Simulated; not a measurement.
# Work function of Ta(100) under Si

PBE in the unnamed code; the work function is that of the covered face.

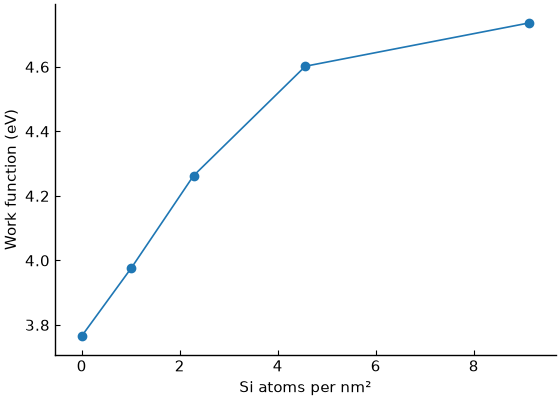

The clean face has 3.77 eV. With Si the work function rises to 4.74 eV at 9.1 per nm², the densest layer that was run. Si was placed at bridge sites in every run. Whether layers this dense form on the real surface, or with other sites, isn't tested.

| Si per nm² | work function (eV) |
| --- | --- |
| 0.00 | 3.77 |
| 1.01 | 3.98 |
| 2.28 | 4.26 |
| 4.56 | 4.60 |
| 9.13 | 4.74 |

Unless a measurement is named, the values are calculated.

Wall times in the study that this comes from, which may hold more runs than are used here (unnamed code, PBE, cutoff 420 eV), all on 4 threads of Arm Neoverse V1, shared host:

| run | formula | atoms | k-mesh | wall time |
| --- | --- | --- | --- | --- |
| relaxation of atoms | Ta | 5 | 9×9×1 | 20 s |
| relaxation of atoms | Ta45Si | 46 | 3×3×1 | 34 min |
| relaxation of atoms and DOS | Ta20Si | 21 | 5×5×1 | 9.6 min |
| relaxation of atoms and DOS | Ta10Si | 22 | 5×5×1 | 8.9 min |
| relaxation of atoms | Ta5Si | 6 | 9×9×1 | 56 s |
